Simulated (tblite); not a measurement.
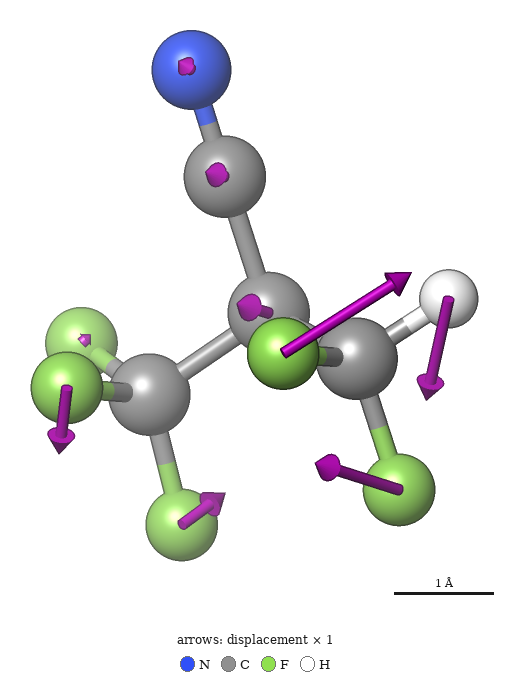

A relaxation of C₄HF₅N (multiplicity 2). The starting structure is drawn; purple arrows show the displacements, at their true length. The two geometries are superimposed by the best rigid fit.

Style: ball-and-stick. Shown at a tilt.

The calculation used GFN2-xTB geometry optimisation, gas phase in tblite 0.8.0. 

**What happened in the run?**

The atom that moves furthest after the best rigid fit is an F atom (1.58 Å). By element the largest moves are F 1.58 Å, H 1.27 Å, C 0.57 Å, N 0.22 Å. Among the contacts that change: C–C 1.473 → 1.369 Å, C–F 1.395 → 1.334 Å, C–F 1.408 → 1.352 Å, C–C 1.485 → 1.504 Å. Among the angles between lasting bonds that change: C–C–C 109.1° → 122.5°, C–C–C 107.9° → 120.2°, F–C–H 112.9° → 108.2°. After 170 geometry steps the energy has fallen by 0.889 eV.

Time and hardware: the GFN2-xTB geometry optimisation behind this (11 atoms in its input) took 1 s of wall time on one thread of Arm Neoverse V1, with a peak memory of 0.18 GiB. The host was shared with other jobs.
